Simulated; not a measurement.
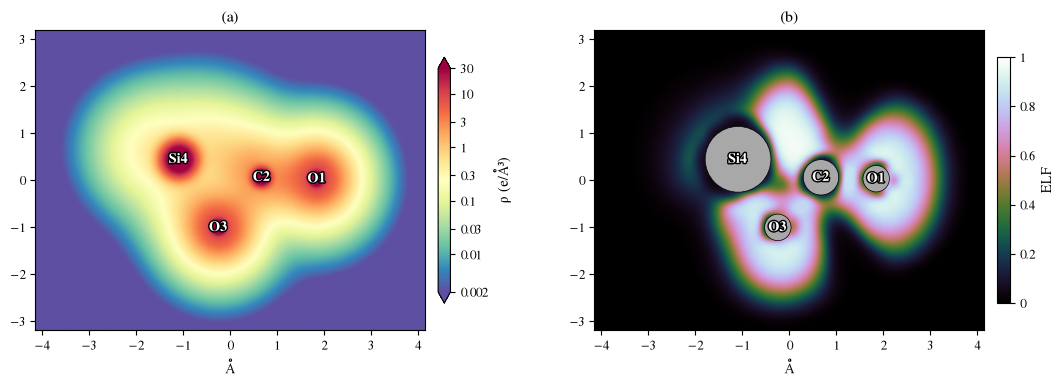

Figure. CHFO₂Si. (a) electron density; (b) ELF on the plane of atoms C2, O3 and Si4. Grey discs cover the atomic cores in the ELF map.

Geometry: PBE0-D4/def2-TZVP.

Theory: RKS PBE0-D4/def2-TZVPP.

```xyz
6

O     0.0218   -2.2782   -0.3795
C     0.0572   -1.1231   -0.1640
O     1.1635   -0.3025    0.1218
Si   -0.2242    0.6401    0.1054
F    -0.3544    1.6763   -1.0764
H    -0.6218    1.3236    1.3464
```

> Read the bonding off the picture.

- Atoms in the plane: O, C and Si.
- C–O (1.18 Å): ρ is about 3.7 e/Å³ halfway; the ELF peaks at about 0.85 between the atoms; a short, multiple covalent bond.
- Si–O (1.68 Å): ρ is about 1.1 e/Å³ halfway; the ELF peaks at about 0.85 between the atoms, as expected for a shared but strongly polarised pair.
- C–Si (1.81 Å): ρ is about 0.92 e/Å³ halfway; the ELF peaks at about 0.85 between the atoms (localised, covalent bonding).
- The ELF also peaks beside O3 and O1, away from the bonds: lone-pair regions.

The PBE0-D4/def2-TZVPP single point behind this (6 atoms in its input) needed 2.5 s of wall time on 2 threads of Arm Neoverse V1. Launch command: `dft run in.yaml --threads 2 --pin off --events-out ev --progress --plain --max-ram 4352MiB`. The host was shared, so the time is rough. The program was a development build.
